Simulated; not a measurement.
# Single-point calculation, with input and output: AlP

The run: single-point calculation of AlP (slab, 4 atoms in the cell). Method and program: DFT, PBE, dispersion d3bj, plane waves, PAW, PAW set soft_1, no spin polarisation.

Figures and captions count atoms from 1; the log counts them from 0 in places.

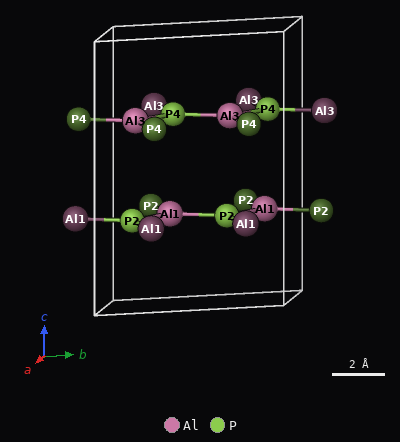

**Figure 1.** The structure as given in the input (ball-and-stick view of the 1 × 2 repeat of the cell, with the vacuum cut short, seen slightly off an axis; neighbours outside the cell are drawn fainter; atoms are numbered from 1 in the order of the input). An atom can appear more than once, as a periodic image.

## The input
```yaml
crystal:
  lattice:
    - [3.9263056458, 0.0, 0.0]
    - [-1.9631528229, 3.4002804323, 0.0]
    - [0.0, 0.0, 17.5175017991]
  atoms:
    - { symbol: Al, position: [0.3333333333, 0.6666666667, 0.2573854966] }
    - { symbol: P, position: [0.6666666667, 0.3333333333, 0.2568859448] }
    - { symbol: Al, position: [0.5, 1.3333333333, 0.4776652456] }
    - { symbol: P, position: [0.1666666667, 1.6666666667, 0.4771656938] }
basis:
  ecutwfc: "700 eV"
kpoints:
  mp_grid: { grid: [9, 9, 1] }
hamiltonian:
  xc: pbe
  pseudopotentials: { kind: paw, paw: { folder: soft_1 } }
  dispersion: d3bj
scf:
  occupations: { method: tetrahedron_uncorrected }
output:
  forces: true
  eigenvalues: true
efield:
  axis: 3
  dipole_correction: true
  ramp_width: 0.04
```

Hardware: 1 thread of Arm Neoverse V2, 24 GiB of memory available, shared host.

Run as:
```bash
dft run input.yaml --threads 1 --pin off --max-ram 3072MiB --backend cpu --events-out ev --progress --plain --runs-dir out
```

## Log
```
Engine: dft, aarch64-unknown-linux-gnu
Pseudopotentials: kind: paw
Pseudopotential: Al, paw, valence charge 3, recommended cutoff 420 eV (normal), [file]
Pseudopotential: P, paw, valence charge 5, recommended cutoff 420 eV (normal), [file]
Functional definition: PBE
  parameter kappa = 0.804
  parameter beta = 0.06672455060314922
  exchange = pbe_x(kappa = kappa, mu = beta*pi^2/3)
  correlation = pbe_c(beta = beta)
Crystal: 4 atoms, lattice volume = 233.868 Å³
Basis set: ecut = 700 eV, 9897 PW (Γ), exchange–correlation on 72×72×320 points (8 copies of the dense FFT grid, shifted against one another)
Bands: 12, of which v1, the nominal top of the filled ones, is band 8 counted from 1 (7 counted from 0)
Symmetry: 1 space group operations
Space group: P1 (ITA 1), of the structure as read, at distance tolerance 6.2e-5 Å
k-points: 41 of 81 (time reversal used)
Non-local potential: Al, projectors of the file, l = 0: 2, l = 1: 2, l = 2: 1
Non-local potential: P, projectors of the file, l = 0: 2, l = 1: 2, l = 2: 1
PAW form: soft (Blöchl's): semilocal exchange-correlation on the pseudo side does not see the compensation charge
PAW one-centre angular grid: Al, 110 points (default); XC on 64 Gauss nodes
PAW one-centre angular grid: P, 110 points (default); XC on 64 Gauss nodes
Initial density: superposition of atomic densities (neutral atoms: chi_scale 0, normalization atom)
Initial wavefunctions: pseudopotential atomic-orbital guess
Functional: x = pbe(κ = 0.804, μ = 0.2195149727645171), c = pbe(β = 0.06672455060314922)
SCF iter   1: F=—  HF=-2588.817051 eV  |F-HF|=—  |Δ(HF+E_count)|=         —  Δρ=3.18e-2  dr2=4.18e0  ethr=3.10e-3  p=-0.000 e·Å  D=-3.72e-8 V/Å  ΔV_dip=0.00 eV  dr2_dipole=1.85e-4  V_vac-E_F(+/−)=7.27/7.27 eV  ⟨swp⟩=10.4  Hψ=4828  notcnv=0
efield: sawtooth ramp at fractional position 0.8473 (placed from the atoms, in the widest stretch of the axis that holds none; the zero of the levels goes with the place), width 0.0400; the density the first Hamiltonian is built on has a dipole p = -0.000 e·Å; the dipole correction subtracts the counter field D = -3.72e-8 V/Å, which shifts the + side's vacuum level by +0.00 eV against the − side's; the planar-averaged density in the ramp window peaks in size at 6.6e-8 e/Å³
preconditioner: auto → none  [insulator: Δε(μ)=2.528 eV  Ē_g=8.282 eV  n_scr=8 (ndim 8)  ℏωp=9.7 eV  f_vac=0.481  ε∞_Penn≈2.4]
SCF iter   2: F=—  HF=-2587.645556 eV  |F-HF|=—  |Δ(HF+E_count)|=    1.17e0  Δρ=1.25e-2  dr2=3.09e-1  ethr=3.10e-3  p=0.011 e·Å  D=8.46e-3 V/Å  ΔV_dip=-0.15 eV  dr2_dipole=6.51e-4  V_vac-E_F(+/−)=5.07/5.21 eV  ⟨swp⟩=3.1  Hψ=1491  notcnv=0  κ⁻¹=1.0e0(r=1)
SCF iter   3: F=—  HF=-2587.590982 eV  |F-HF|=—  |Δ(HF+E_count)|=   5.46e-2  Δρ=5.77e-3  dr2=8.58e-2  ethr=1.93e-3  p=-0.008 e·Å  D=-6.41e-3 V/Å  ΔV_dip=0.11 eV  dr2_dipole=1.57e-3  V_vac-E_F(+/−)=5.51/5.40 eV  ⟨swp⟩=2.9  Hψ=944  notcnv=0  κ⁻¹=4.1e-2(r=2)
SCF iter   4: F=—  HF=-2587.585645 eV  |F-HF|=—  |Δ(HF+E_count)|=   5.34e-3  Δρ=2.34e-3  dr2=3.79e-2  ethr=5.36e-4  p=0.025 e·Å  D=1.93e-2 V/Å  ΔV_dip=-0.34 eV  dr2_dipole=4.81e-3  V_vac-E_F(+/−)=4.93/5.27 eV  ⟨swp⟩=3.4  Hψ=992  notcnv=0  κ⁻¹=2.1e-2(r=3)
SCF iter   5: F=—  HF=-2587.578992 eV  |F-HF|=—  |Δ(HF+E_count)|=   6.65e-3  Δρ=4.68e-4  dr2=3.16e-3  ethr=2.37e-4  p=-0.008 e·Å  D=-6.04e-3 V/Å  ΔV_dip=0.11 eV  dr2_dipole=1.45e-3  V_vac-E_F(+/−)=5.22/5.12 eV  ⟨swp⟩=3.2  Hψ=1017  notcnv=0  κ⁻¹=2.2e-3(r=4)
SCF iter   6: F=—  HF=-2587.578326 eV  |F-HF|=—  |Δ(HF+E_count)|=   6.66e-4  Δρ=2.52e-4  dr2=2.72e-4  ethr=1.98e-5  p=0.006 e·Å  D=4.53e-3 V/Å  ΔV_dip=-0.08 eV  dr2_dipole=4.27e-5  V_vac-E_F(+/−)=5.15/5.23 eV  ⟨swp⟩=3.9  Hψ=1129  notcnv=0  κ⁻¹=8.0e-5(r=5)
SCF iter   7: F=—  HF=-2587.578315 eV  |F-HF|=—  |Δ(HF+E_count)|=   1.05e-5  Δρ=4.78e-5  dr2=5.74e-6  ethr=1.70e-6  p=0.004 e·Å  D=2.94e-3 V/Å  ΔV_dip=-0.05 eV  dr2_dipole=9.01e-8  V_vac-E_F(+/−)=5.18/5.23 eV  ⟨swp⟩=3.3  Hψ=1102  notcnv=0  κ⁻¹=1.1e-6(r=6)
SCF iter   8: F=—  HF=-2587.578307 eV  |F-HF|=—  |Δ(HF+E_count)|=   8.15e-6  Δρ=2.40e-5  dr2=1.05e-6  ethr=3.59e-8  p=0.004 e·Å  D=3.05e-3 V/Å  ΔV_dip=-0.05 eV  dr2_dipole=3.41e-8  V_vac-E_F(+/−)=5.17/5.22 eV  ⟨swp⟩=3.3  Hψ=1148  notcnv=0  κ⁻¹=2.3e-7(r=7)
SCF iter   9: F=-2587.578307 eV  HF=-2587.578307 eV  |F-HF|=9.16e-10  |Δ(HF+E_count)|=   4.38e-7  Δρ=3.04e-6  dr2=2.20e-8  ethr=6.25e-10  p=0.004 e·Å  D=3.01e-3 V/Å  ΔV_dip=-0.05 eV  dr2_dipole=2.70e-11  V_vac-E_F(+/−)=5.17/5.23 eV  ⟨swp⟩=4.6  Hψ=2695  notcnv=0
SCF 1 converged in 9 iterations: F = -2587.578307 eV  dr2 = 2.20e-8
  greatest PAW one-centre occupation: 0.771 electrons in one spin orbital (limit 2), on the P atom at site 3 (counted from 0), in its partial waves of l = 0
```

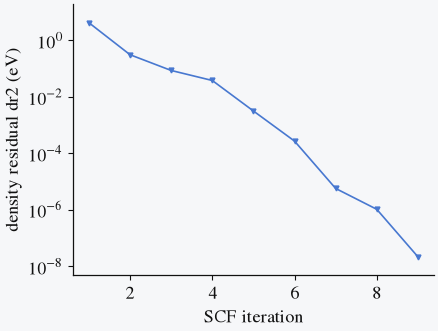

**Figure 2.** Convergence of the self-consistent field: density residual dr2 against the SCF iteration. The residual falls at every step.

```
SCF converged after 9 iterations
Stability not checked: this state was not tested for a lower state beside it, because the mixer in use, unlike msr1, does not test its closes by its own steps (another_mixer; see scf.mixing.algorithm and scf.lower_state_search)
Free energy (F): -2587.578307 eV
Harris-Foulkes:  -2587.578307 eV  (|F-HF|=9.16e-10)
Internal energy: -2587.578307 eV  (E = F + TS)
E sigma→0 (E₀):  -2587.578307 eV
Fermi energy:    -1.548454 eV
Dipole field:    D = 0.003012 V/Å  (p = 0.003893 e·Å, saw-weighted, corrected)
Work function:   Φ+ = 5.1727 eV   Φ− = 5.2255 eV
Levels:          The Fermi level and band energies are counted from a zero that moves with the ramp; work functions are not
--- Per-component energies (eV) ---
  E_band       = -94.739199
  E_kinetic    = 180.305612
  E_local      = -2060.854029  (includes V_loc(G=0)·N_el)
  E_nonlocal   = 85.524834
  E_hartree    = 950.150690
  E_xc         = -219.189358
  E_vxc        = -177.418778  (∫ρ·V_xc dr)
  E_paw        = -2055.508428  (= ΣΔE_a)
  E_vpaw       = -22.601100  (= ΣTr[D̂ρ^β])
  E_aug_tail   = 0.000002  (compensation charges beyond the density's cutoff)
  E_efield     = 0.000006  (sawtooth field / dipole correction)
  E_vefield    = 0.000064  (∫n·V_field dr)
  E_ewald      = 532.696848
  E_disp       = -0.704485  (pairwise vdW)
  E_smearing   = -0.000000  (= −TS)
  E_closure    = 0.000000  (closes the sum)
  Σ components = -2587.578307   (vs F -2587.578307, Δ=0.00e0)
--- Forces (eV/Å), atoms counted from 1 ---
  atom   1  Al    -0.01174547     0.01460628     0.21909378
  atom   2  P     -0.09521153    -0.03179463     0.00780320
  atom   3  Al     0.01115359    -0.01466803    -0.21921200
  atom   4  P      0.09580164     0.03185373    -0.00770338
  max |Σ_I F_I| component: 1.84e-5 eV/Å
--- Band table (eV; the first three rows and the last of 41) ---
  k-point 0: bands = ["-12.4367", "-12.2301", "-4.2883", "-2.9505", "-2.7091", "-2.6860", "-2.6420", "-2.6057", "0.6117", "0.9183", "2.7403", "2.7873"]
  k-point 1: bands = ["-12.3246", "-12.1213", "-4.1695", "-3.4930", "-3.3634", "-2.8500", "-2.8189", "-2.7746", "1.1362", "1.4890", "2.6660", "2.7447"]
  k-point 2: bands = ["-12.0053", "-11.8139", "-4.8652", "-4.7496", "-3.7695", "-3.1872", "-3.1174", "-2.4958", "1.3129", "1.3891", "2.7396", "2.9025"]
  k-point 40: bands = ["-11.2533", "-11.1344", "-6.5933", "-6.4844", "-4.0815", "-3.9296", "-2.7571", "-1.8945", "1.0932", "1.3496", "1.6052", "1.9272"]
```

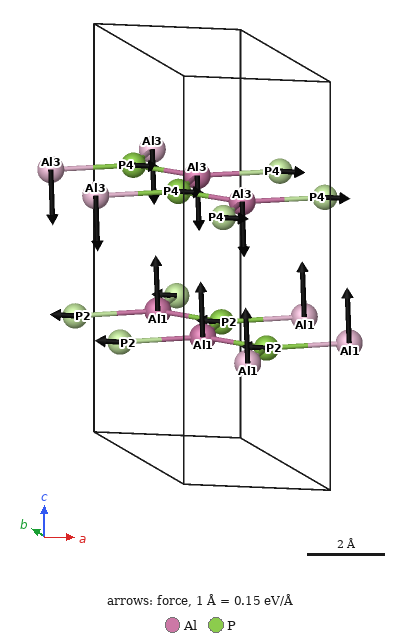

**Figure 3.** Forces on the atoms as black arrows (ball-and-stick view of the 1 × 2 repeat of the cell, with the vacuum cut short, seen slightly off an axis; neighbours outside the cell are drawn fainter; atoms are numbered from 1 in the order of the input). The largest act on Al1, Al3 (0.22 eV/Å); P2, P4 (0.10 eV/Å). The geometry is not a stationary point of this energy.

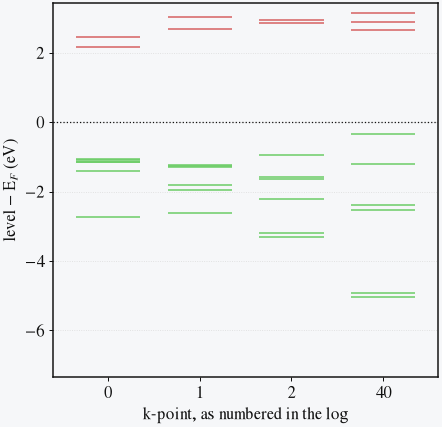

**Figure 4.** Kohn–Sham levels near the Fermi level (dotted) at the few k-points that the log prints; levels within 0.02 eV of each other stand side by side. Among these points the highest filled and lowest empty levels are 2.51 eV apart; the gap on the full mesh, 1.90 eV, has an edge at a point that isn't printed.

## Results in brief

- outcome: converged
- electrons treated: 16
- free energy: −2587.5783 eV
- Fermi energy: −1.548 eV
- gap on the k-point mesh: 1.90 eV
- largest force (length of the vector): 0.220 eV/Å
- wall time: 23 s
- peak memory: 0.62 GiB

## Notes

Settings chosen away from the usual ones: scf.occupations.width removed; scf.occupations.method set to tetrahedron_uncorrected (from gaussian); basis.ecutwfc set to 700 eV (from 420).
